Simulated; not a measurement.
Molecular dynamics of BNH₄F₄ (part 1 of 4)

The run: molecular dynamics of BNH₄F₄. Method and program: RKS B3LYP-D4/def2-SVP.

It belongs to a series of runs on one base structure; here: dynamics from the highest image of the converged band. Figures and captions count atoms from 1; the log counts them from 0 in places.

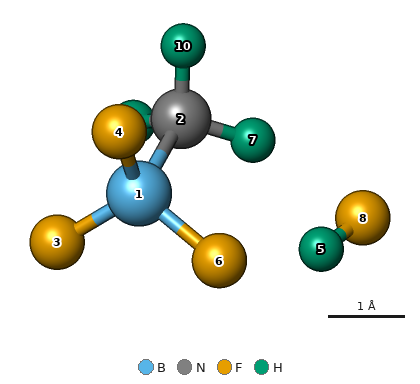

Figure 1. The starting structure (ball-and-stick view, seen at a tilt; atoms are numbered from 1 in the order of the input).

### The input
```yaml
crystal:
  periodic: [false, false, false]
  atoms:
    - { symbol: B, position_ang: [0.091282, -1.029155, 0.205807] }
    - { symbol: "N", position_ang: [-0.829132, 0.257804, -0.312113] }
    - { symbol: F, position_ang: [0.155055, -1.889886, -0.850226] }
    - { symbol: F, position_ang: [-0.540788, -1.51596, 1.312147] }
    - { symbol: H, position_ang: [1.568734, 1.100473, 0.306883] }
    - { symbol: F, position_ang: [1.355073, -0.477999, 0.516517] }
    - { symbol: H, position_ang: [-0.264606, 1.126443, -0.324005] }
    - { symbol: F, position_ang: [1.275815, 1.975753, 0.077474] }
    - { symbol: H, position_ang: [-1.187303, 0.067738, -1.250753] }
    - { symbol: H, position_ang: [-1.624132, 0.384888, 0.31857] }
basis:
  gaussian: { orbitals: def2-SVP }
hamiltonian:
  xc: b3lyp
  dispersion: d4
md:
  timestep: 0.5
  n_steps: 200
  ensemble: nve
  temperature: 300.0
  initial_velocities: maxwell_boltzmann
  seed: 7221
```

Hardware: 2 threads of Arm Neoverse V1, 24 GiB of memory available, shared host.

Launch command:
```bash
dft run input.yaml --threads 2 --pin off --max-ram 3072MiB --backend cpu --events-out ev --progress --plain --runs-dir out
```

### Log
```
Engine: dft, aarch64-unknown-linux-gnu
Functional definition: B3LYP
  parameter a0 = 0.2
  parameter ax = 0.72
  parameter ac = 0.81
  exchange = (1 - a0 - ax)*slater_x + ax*b88_x + a0*exact_x
  correlation = (1 - ac)*vwn_rpa_c + ac*lyp_c
1099 factors; integrals over basis functions are off by at most 5.6e-4 eV
mean field evaluation 1: about -13088.6322 eV, gradient 6.5e1 eV
mean field evaluation 2: about -13084.9387 eV, gradient 8.1e1 eV
mean field evaluation 4: about -13095.1992 eV, gradient 1.6e0 eV
mean field evaluation 8: about -13095.2626 eV, gradient 1.0e-1 eV
mean field evaluation 16: about -13095.2626 eV, gradient 6.5e-6 eV
mean field -13095.26259819 eV, -481.2420241956 hartree, gradient 6.5e-6 eV, S^2 0.000000; 0 other end points of the search recorded, 0 dependent functions left out
the calculation of the forces begins
reference -13095.26279582 eV, -481.2420314585 hartree; 26, 26 occupied and 78, 78 virtual orbitals, 1099 factors
md step     0: t =     0.00 fs  T =   300.0 K  F+E_penalty+E_count = -13095.48727460 eV  E_kin = 0.310224 eV  conserved = -13095.17705060 eV  (26 SCF iters)
these checks for a lower state are left out or cut short: starts, cluster_reference, orbital_swaps, neighbouring_geometries, increment
1099 factors; integrals over basis functions are off by at most 5.8e-4 eV
mean field -13095.25258920 eV, -481.2416563722 hartree, gradient 7.3e-6 eV, S^2 0.000000; 0 other end points of the search recorded, 0 dependent functions left out
the calculation of the forces begins
reference -13095.25278674 eV, -481.2416636316 hartree; 26, 26 occupied and 78, 78 virtual orbitals, 1099 factors
md step     1: t =     0.50 fs  T =   290.5 K  F+E_penalty+E_count = -13095.47728923 eV  E_kin = 0.300382 eV  conserved = -13095.17690717 eV  (30 SCF iters, 3 dispersion substeps)
[... from here on the SCF iterations and repeated set-up lines of each step are left out, up to the last step ...]
md step     2: t =     1.00 fs  T =   264.2 K  F+E_penalty+E_count = -13095.44938006 eV  E_kin = 0.273202 eV  conserved = -13095.17617782 eV  (30 SCF iters, 3 dispersion substeps)
md step     3: t =     1.50 fs  T =   232.2 K  F+E_penalty+E_count = -13095.41526679 eV  E_kin = 0.240093 eV  conserved = -13095.17517391 eV  (31 SCF iters, 3 dispersion substeps)
md step     4: t =     2.00 fs  T =   208.8 K  F+E_penalty+E_count = -13095.39043249 eV  E_kin = 0.215916 eV  conserved = -13095.17451686 eV  (31 SCF iters, 3 dispersion substeps)
md step     5: t =     2.50 fs  T =   203.3 K  F+E_penalty+E_count = -13095.38485528 eV  E_kin = 0.210194 eV  conserved = -13095.17466147 eV  (31 SCF iters, 3 dispersion substeps)
md step     6: t =     3.00 fs  T =   213.7 K  F+E_penalty+E_count = -13095.39640243 eV  E_kin = 0.220940 eV  conserved = -13095.17546291 eV  (31 SCF iters, 3 dispersion substeps)
md step     7: t =     3.50 fs  T =   228.8 K  F+E_penalty+E_count = -13095.41288980 eV  E_kin = 0.236556 eV  conserved = -13095.17633400 eV  (31 SCF iters, 3 dispersion substeps)
md step     8: t =     4.00 fs  T =   235.9 K  F+E_penalty+E_count = -13095.42067701 eV  E_kin = 0.243902 eV  conserved = -13095.17677502 eV  (30 SCF iters, 3 dispersion substeps)
md step     9: t =     4.50 fs  T =   227.9 K  F+E_penalty+E_count = -13095.41233389 eV  E_kin = 0.235671 eV  conserved = -13095.17666334 eV  (30 SCF iters, 3 dispersion substeps)
md step    10: t =     5.00 fs  T =   205.7 K  F+E_penalty+E_count = -13095.38889054 eV  E_kin = 0.212722 eV  conserved = -13095.17616839 eV  (30 SCF iters, 3 dispersion substeps)
md step    11: t =     5.50 fs  T =   176.0 K  F+E_penalty+E_count = -13095.35756156 eV  E_kin = 0.182017 eV  conserved = -13095.17554489 eV  (31 SCF iters, 3 dispersion substeps)
md step    12: t =     6.00 fs  T =   147.8 K  F+E_penalty+E_count = -13095.32787786 eV  E_kin = 0.152871 eV  conserved = -13095.17500661 eV  (31 SCF iters, 3 dispersion substeps)
md step    13: t =     6.50 fs  T =   129.2 K  F+E_penalty+E_count = -13095.30825098 eV  E_kin = 0.133560 eV  conserved = -13095.17469127 eV  (31 SCF iters, 3 dispersion substeps)
md step    14: t =     7.00 fs  T =   124.7 K  F+E_penalty+E_count = -13095.30366420 eV  E_kin = 0.128997 eV  conserved = -13095.17466700 eV  (23 SCF iters, 3 dispersion substeps)
md step    15: t =     7.50 fs  T =   135.0 K  F+E_penalty+E_count = -13095.31449990 eV  E_kin = 0.139557 eV  conserved = -13095.17494274 eV  (31 SCF iters, 3 dispersion substeps)
md step    16: t =     8.00 fs  T =   155.6 K  F+E_penalty+E_count = -13095.33638856 eV  E_kin = 0.160920 eV  conserved = -13095.17546880 eV  (31 SCF iters, 3 dispersion substeps)
md step    17: t =     8.50 fs  T =   178.9 K  F+E_penalty+E_count = -13095.36108105 eV  E_kin = 0.184957 eV  conserved = -13095.17612452 eV  (27 SCF iters, 3 dispersion substeps)
md step    18: t =     9.00 fs  T =   195.1 K  F+E_penalty+E_count = -13095.37849703 eV  E_kin = 0.201792 eV  conserved = -13095.17670495 eV  (31 SCF iters, 3 dispersion substeps)
md step    19: t =     9.50 fs  T =   196.4 K  F+E_penalty+E_count = -13095.38006093 eV  E_kin = 0.203120 eV  conserved = -13095.17694052 eV  (30 SCF iters, 3 dispersion substeps)
md step    20: t =    10.00 fs  T =   180.1 K  F+E_penalty+E_count = -13095.36285011 eV  E_kin = 0.186239 eV  conserved = -13095.17661075 eV  (30 SCF iters, 3 dispersion substeps)
md step    21: t =    10.50 fs  T =   151.8 K  F+E_penalty+E_count = -13095.33269652 eV  E_kin = 0.156939 eV  conserved = -13095.17575777 eV  (31 SCF iters, 3 dispersion substeps)
md step    22: t =    11.00 fs  T =   124.1 K  F+E_penalty+E_count = -13095.30312139 eV  E_kin = 0.128293 eV  conserved = -13095.17482817 eV  (31 SCF iters, 3 dispersion substeps)
md step    23: t =    11.50 fs  T =   110.2 K  F+E_penalty+E_count = -13095.28839935 eV  E_kin = 0.113954 eV  conserved = -13095.17444522 eV  (31 SCF iters, 3 dispersion substeps)
md step    24: t =    12.00 fs  T =   115.5 K  F+E_penalty+E_count = -13095.29435822 eV  E_kin = 0.119485 eV  conserved = -13095.17487350 eV  (31 SCF iters, 3 dispersion substeps)
md step    25: t =    12.50 fs  T =   134.2 K  F+E_penalty+E_count = -13095.31452822 eV  E_kin = 0.138762 eV  conserved = -13095.17576659 eV  (31 SCF iters, 3 dispersion substeps)
md step    26: t =    13.00 fs  T =   153.4 K  F+E_penalty+E_count = -13095.33514185 eV  E_kin = 0.158622 eV  conserved = -13095.17651987 eV  (30 SCF iters, 3 dispersion substeps)
md step    27: t =    13.50 fs  T =   161.8 K  F+E_penalty+E_count = -13095.34411635 eV  E_kin = 0.167354 eV  conserved = -13095.17676262 eV  (30 SCF iters, 3 dispersion substeps)
md step    28: t =    14.00 fs  T =   155.2 K  F+E_penalty+E_count = -13095.33693731 eV  E_kin = 0.160443 eV  conserved = -13095.17649425 eV  (30 SCF iters, 3 dispersion substeps)
md step    29: t =    14.50 fs  T =   136.5 K  F+E_penalty+E_count = -13095.31707367 eV  E_kin = 0.141145 eV  conserved = -13095.17592839 eV  (30 SCF iters, 3 dispersion substeps)
md step    30: t =    15.00 fs  T =   113.7 K  F+E_penalty+E_count = -13095.29291835 eV  E_kin = 0.117606 eV  conserved = -13095.17531219 eV  (31 SCF iters, 3 dispersion substeps)
md step    31: t =    15.50 fs  T =    95.8 K  F+E_penalty+E_count = -13095.27394715 eV  E_kin = 0.099110 eV  conserved = -13095.17483699 eV  (31 SCF iters, 3 dispersion substeps)
md step    32: t =    16.00 fs  T =    89.9 K  F+E_penalty+E_count = -13095.26760011 eV  E_kin = 0.092981 eV  conserved = -13095.17461869 eV  (23 SCF iters, 3 dispersion substeps)
md step    33: t =    16.50 fs  T =    99.2 K  F+E_penalty+E_count = -13095.27732544 eV  E_kin = 0.102621 eV  conserved = -13095.17470421 eV  (23 SCF iters, 3 dispersion substeps)
md step    34: t =    17.00 fs  T =   122.5 K  F+E_penalty+E_count = -13095.30176777 eV  E_kin = 0.126688 eV  conserved = -13095.17507936 eV  (31 SCF iters, 3 dispersion substeps)
md step    35: t =    17.50 fs  T =   154.1 K  F+E_penalty+E_count = -13095.33501416 eV  E_kin = 0.159347 eV  conserved = -13095.17566739 eV  (31 SCF iters, 3 dispersion substeps)
md step    36: t =    18.00 fs  T =   185.3 K  F+E_penalty+E_count = -13095.36791473 eV  E_kin = 0.191598 eV  conserved = -13095.17631706 eV  (27 SCF iters, 3 dispersion substeps)
md step    37: t =    18.50 fs  T =   206.8 K  F+E_penalty+E_count = -13095.39060845 eV  E_kin = 0.213813 eV  conserved = -13095.17679562 eV  (30 SCF iters, 3 dispersion substeps)
md step    38: t =    19.00 fs  T =   212.2 K  F+E_penalty+E_count = -13095.39622717 eV  E_kin = 0.219389 eV  conserved = -13095.17683866 eV  (30 SCF iters, 3 dispersion substeps)
md step    39: t =    19.50 fs  T =   201.7 K  F+E_penalty+E_count = -13095.38486268 eV  E_kin = 0.208558 eV  conserved = -13095.17630473 eV  (30 SCF iters, 3 dispersion substeps)
md step    40: t =    20.00 fs  T =   183.7 K  F+E_penalty+E_count = -13095.36534985 eV  E_kin = 0.189955 eV  conserved = -13095.17539484 eV  (30 SCF iters, 3 dispersion substeps)
md step    41: t =    20.50 fs  T =   171.3 K  F+E_penalty+E_count = -13095.35184610 eV  E_kin = 0.177175 eV  conserved = -13095.17467117 eV  (30 SCF iters, 3 dispersion substeps)
md step    42: t =    21.00 fs  T =   174.7 K  F+E_penalty+E_count = -13095.35534307 eV  E_kin = 0.180681 eV  conserved = -13095.17466236 eV  (30 SCF iters, 3 dispersion substeps)
md step    43: t =    21.50 fs  T =   194.0 K  F+E_penalty+E_count = -13095.37597329 eV  E_kin = 0.200606 eV  conserved = -13095.17536683 eV  (30 SCF iters, 3 dispersion substeps)
md step    44: t =    22.00 fs  T =   219.3 K  F+E_penalty+E_count = -13095.40301478 eV  E_kin = 0.226745 eV  conserved = -13095.17626938 eV  (30 SCF iters, 3 dispersion substeps)
md step    45: t =    22.50 fs  T =   237.5 K  F+E_penalty+E_count = -13095.42240532 eV  E_kin = 0.245577 eV  conserved = -13095.17682824 eV  (30 SCF iters, 3 dispersion substeps)
md step    46: t =    23.00 fs  T =   239.9 K  F+E_penalty+E_count = -13095.42495721 eV  E_kin = 0.248120 eV  conserved = -13095.17683729 eV  (30 SCF iters, 3 dispersion substeps)
md step    47: t =    23.50 fs  T =   225.7 K  F+E_penalty+E_count = -13095.40984782 eV  E_kin = 0.233441 eV  conserved = -13095.17640693 eV  (30 SCF iters, 3 dispersion substeps)
md step    48: t =    24.00 fs  T =   200.6 K  F+E_penalty+E_count = -13095.38325892 eV  E_kin = 0.207481 eV  conserved = -13095.17577818 eV  (30 SCF iters, 3 dispersion substeps)
md step    49: t =    24.50 fs  T =   173.7 K  F+E_penalty+E_count = -13095.35476008 eV  E_kin = 0.179578 eV  conserved = -13095.17518208 eV  (30 SCF iters, 3 dispersion substeps)
md step    50: t =    25.00 fs  T =   153.6 K  F+E_penalty+E_count = -13095.33363840 eV  E_kin = 0.158854 eV  conserved = -13095.17478407 eV  (31 SCF iters, 3 dispersion substeps)
md step    51: t =    25.50 fs  T =   146.5 K  F+E_penalty+E_count = -13095.32616962 eV  E_kin = 0.151494 eV  conserved = -13095.17467591 eV  (23 SCF iters, 3 dispersion substeps)
md step    52: t =    26.00 fs  T =   153.9 K  F+E_penalty+E_count = -13095.33406824 eV  E_kin = 0.159188 eV  conserved = -13095.17488070 eV  (31 SCF iters, 3 dispersion substeps)
md step    53: t =    26.50 fs  T =   172.8 K  F+E_penalty+E_count = -13095.35409541 eV  E_kin = 0.178740 eV  conserved = -13095.17535585 eV  (31 SCF iters, 3 dispersion substeps)
md step    54: t =    27.00 fs  T =   196.1 K  F+E_penalty+E_count = -13095.37879774 eV  E_kin = 0.202811 eV  conserved = -13095.17598670 eV  (30 SCF iters, 3 dispersion substeps)
md step    55: t =    27.50 fs  T =   214.6 K  F+E_penalty+E_count = -13095.39845292 eV  E_kin = 0.221878 eV  conserved = -13095.17657489 eV  (27 SCF iters, 3 dispersion substeps)
md step    56: t =    28.00 fs  T =   220.0 K  F+E_penalty+E_count = -13095.40430916 eV  E_kin = 0.227455 eV  conserved = -13095.17685419 eV  (30 SCF iters, 3 dispersion substeps)
md step    57: t =    28.50 fs  T =   209.0 K  F+E_penalty+E_count = -13095.39270718 eV  E_kin = 0.216112 eV  conserved = -13095.17659504 eV  (30 SCF iters, 3 dispersion substeps)
md step    58: t =    29.00 fs  T =   186.2 K  F+E_penalty+E_count = -13095.36834088 eV  E_kin = 0.192524 eV  conserved = -13095.17581643 eV  (30 SCF iters, 3 dispersion substeps)
md step    59: t =    29.50 fs  T =   163.1 K  F+E_penalty+E_count = -13095.34356621 eV  E_kin = 0.168633 eV  conserved = -13095.17493301 eV  (30 SCF iters, 3 dispersion substeps)
md step    60: t =    30.00 fs  T =   152.2 K  F+E_penalty+E_count = -13095.33193936 eV  E_kin = 0.157391 eV  conserved = -13095.17454822 eV  (31 SCF iters, 3 dispersion substeps)
md step    61: t =    30.50 fs  T =   159.0 K  F+E_penalty+E_count = -13095.33931064 eV  E_kin = 0.164375 eV  conserved = -13095.17493536 eV  (31 SCF iters, 3 dispersion substeps)
md step    62: t =    31.00 fs  T =   178.0 K  F+E_penalty+E_count = -13095.35982986 eV  E_kin = 0.184043 eV  conserved = -13095.17578697 eV  (30 SCF iters, 3 dispersion substeps)
md step    63: t =    31.50 fs  T =   197.1 K  F+E_penalty+E_count = -13095.38036424 eV  E_kin = 0.203825 eV  conserved = -13095.17653934 eV  (30 SCF iters, 3 dispersion substeps)
md step    64: t =    32.00 fs  T =   205.1 K  F+E_penalty+E_count = -13095.38887638 eV  E_kin = 0.212046 eV  conserved = -13095.17683012 eV  (30 SCF iters, 3 dispersion substeps)
md step    65: t =    32.50 fs  T =   196.8 K  F+E_penalty+E_count = -13095.38017286 eV  E_kin = 0.203543 eV  conserved = -13095.17663035 eV  (30 SCF iters, 3 dispersion substeps)
md step    66: t =    33.00 fs  T =   174.7 K  F+E_penalty+E_count = -13095.35672656 eV  E_kin = 0.180614 eV  conserved = -13095.17611292 eV  (30 SCF iters, 3 dispersion substeps)
md step    67: t =    33.50 fs  T =   145.7 K  F+E_penalty+E_count = -13095.32621459 eV  E_kin = 0.150714 eV  conserved = -13095.17550057 eV  (30 SCF iters, 3 dispersion substeps)
md step    68: t =    34.00 fs  T =   119.0 K  F+E_penalty+E_count = -13095.29806235 eV  E_kin = 0.123078 eV  conserved = -13095.17498408 eV  (31 SCF iters, 3 dispersion substeps)
md step    69: t =    34.50 fs  T =   102.2 K  F+E_penalty+E_count = -13095.28035012 eV  E_kin = 0.105654 eV  conserved = -13095.17469648 eV  (23 SCF iters, 3 dispersion substeps)
md step    70: t =    35.00 fs  T =    99.5 K  F+E_penalty+E_count = -13095.27760822 eV  E_kin = 0.102902 eV  conserved = -13095.17470625 eV  (23 SCF iters, 3 dispersion substeps)
md step    71: t =    35.50 fs  T =   110.9 K  F+E_penalty+E_count = -13095.28967674 eV  E_kin = 0.114662 eV  conserved = -13095.17501513 eV  (31 SCF iters, 3 dispersion substeps)
md step    72: t =    36.00 fs  T =   131.7 K  F+E_penalty+E_count = -13095.31170014 eV  E_kin = 0.136147 eV  conserved = -13095.17555287 eV  (31 SCF iters, 3 dispersion substeps)
md step    73: t =    36.50 fs  T =   153.9 K  F+E_penalty+E_count = -13095.33532969 eV  E_kin = 0.159160 eV  conserved = -13095.17616921 eV  (31 SCF iters, 3 dispersion substeps)
md step    74: t =    37.00 fs  T =   168.8 K  F+E_penalty+E_count = -13095.35122600 eV  E_kin = 0.174594 eV  conserved = -13095.17663167 eV  (26 SCF iters, 3 dispersion substeps)
md step    75: t =    37.50 fs  T =   170.3 K  F+E_penalty+E_count = -13095.35276323 eV  E_kin = 0.176086 eV  conserved = -13095.17667686 eV  (30 SCF iters, 3 dispersion substeps)
md step    76: t =    38.00 fs  T =   158.4 K  F+E_penalty+E_count = -13095.33997120 eV  E_kin = 0.163802 eV  conserved = -13095.17616935 eV  (30 SCF iters, 3 dispersion substeps)
md step    77: t =    38.50 fs  T =   141.1 K  F+E_penalty+E_count = -13095.32125646 eV  E_kin = 0.145948 eV  conserved = -13095.17530850 eV  (31 SCF iters, 3 dispersion substeps)
md step    78: t =    39.00 fs  T =   130.9 K  F+E_penalty+E_count = -13095.31003732 eV  E_kin = 0.135405 eV  conserved = -13095.17463236 eV  (31 SCF iters, 3 dispersion substeps)
md step    79: t =    39.50 fs  T =   137.3 K  F+E_penalty+E_count = -13095.31663140 eV  E_kin = 0.142004 eV  conserved = -13095.17462789 eV  (31 SCF iters, 3 dispersion substeps)
md step    80: t =    40.00 fs  T =   160.4 K  F+E_penalty+E_count = -13095.34112401 eV  E_kin = 0.165839 eV  conserved = -13095.17528548 eV  (31 SCF iters, 3 dispersion substeps)
md step    81: t =    40.50 fs  T =   190.8 K  F+E_penalty+E_count = -13095.37345039 eV  E_kin = 0.197310 eV  conserved = -13095.17614081 eV  (31 SCF iters, 3 dispersion substeps)
md step    82: t =    41.00 fs  T =   216.1 K  F+E_penalty+E_count = -13095.40017585 eV  E_kin = 0.223461 eV  conserved = -13095.17671484 eV  (31 SCF iters, 3 dispersion substeps)
md step    83: t =    41.50 fs  T =   227.3 K  F+E_penalty+E_count = -13095.41182045 eV  E_kin = 0.235008 eV  conserved = -13095.17681228 eV  (30 SCF iters, 3 dispersion substeps)
md step    84: t =    42.00 fs  T =   222.1 K  F+E_penalty+E_count = -13095.40618088 eV  E_kin = 0.229681 eV  conserved = -13095.17650020 eV  (30 SCF iters, 3 dispersion substeps)
md step    85: t =    42.50 fs  T =   204.7 K  F+E_penalty+E_count = -13095.38760060 eV  E_kin = 0.211638 eV  conserved = -13095.17596231 eV  (31 SCF iters, 3 dispersion substeps)
md step    86: t =    43.00 fs  T =   182.6 K  F+E_penalty+E_count = -13095.36421467 eV  E_kin = 0.188819 eV  conserved = -13095.17539533 eV  (31 SCF iters, 3 dispersion substeps)
md step    87: t =    43.50 fs  T =   164.3 K  F+E_penalty+E_count = -13095.34482003 eV  E_kin = 0.169857 eV  conserved = -13095.17496339 eV  (31 SCF iters, 3 dispersion substeps)
md step    88: t =    44.00 fs  T =   156.1 K  F+E_penalty+E_count = -13095.33618888 eV  E_kin = 0.161409 eV  conserved = -13095.17478038 eV  (31 SCF iters, 3 dispersion substeps)
md step    89: t =    44.50 fs  T =   160.8 K  F+E_penalty+E_count = -13095.34119549 eV  E_kin = 0.166298 eV  conserved = -13095.17489757 eV  (31 SCF iters, 3 dispersion substeps)
md step    90: t =    45.00 fs  T =   176.7 K  F+E_penalty+E_count = -13095.35798759 eV  E_kin = 0.182694 eV  conserved = -13095.17529407 eV  (31 SCF iters, 3 dispersion substeps)
md step    91: t =    45.50 fs  T =   197.8 K  F+E_penalty+E_count = -13095.38037153 eV  E_kin = 0.204504 eV  conserved = -13095.17586773 eV  (26 SCF iters, 3 dispersion substeps)
md step    92: t =    46.00 fs  T =   215.8 K  F+E_penalty+E_count = -13095.39954471 eV  E_kin = 0.223119 eV  conserved = -13095.17642575 eV  (31 SCF iters, 3 dispersion substeps)
md step    93: t =    46.50 fs  T =   222.9 K  F+E_penalty+E_count = -13095.40722237 eV  E_kin = 0.230516 eV  conserved = -13095.17670639 eV  (31 SCF iters, 3 dispersion substeps)
md step    94: t =    47.00 fs  T =   215.8 K  F+E_penalty+E_count = -13095.39968833 eV  E_kin = 0.223206 eV  conserved = -13095.17648226 eV  (31 SCF iters, 3 dispersion substeps)
md step    95: t =    47.50 fs  T =   198.5 K  F+E_penalty+E_count = -13095.38104572 eV  E_kin = 0.205282 eV  conserved = -13095.17576378 eV  (31 SCF iters, 3 dispersion substeps)
md step    96: t =    48.00 fs  T =   181.6 K  F+E_penalty+E_count = -13095.36268896 eV  E_kin = 0.187750 eV  conserved = -13095.17493864 eV  (31 SCF iters, 3 dispersion substeps)
md step    97: t =    48.50 fs  T =   176.7 K  F+E_penalty+E_count = -13095.35728355 eV  E_kin = 0.182714 eV  conserved = -13095.17456968 eV  (31 SCF iters, 3 dispersion substeps)
md step    98: t =    49.00 fs  T =   189.1 K  F+E_penalty+E_count = -13095.37045962 eV  E_kin = 0.195548 eV  conserved = -13095.17491167 eV  (31 SCF iters, 3 dispersion substeps)
md step    99: t =    49.50 fs  T =   214.1 K  F+E_penalty+E_count = -13095.39706842 eV  E_kin = 0.221377 eV  conserved = -13095.17569107 eV  (31 SCF iters, 3 dispersion substeps)
```

Cost: the B3LYP-D4/def2-SVP dynamics run behind this (10 atoms in its input) took 8.6 min of wall time on 2 threads of Arm Neoverse V1. The machine was shared, and the program was a development build.
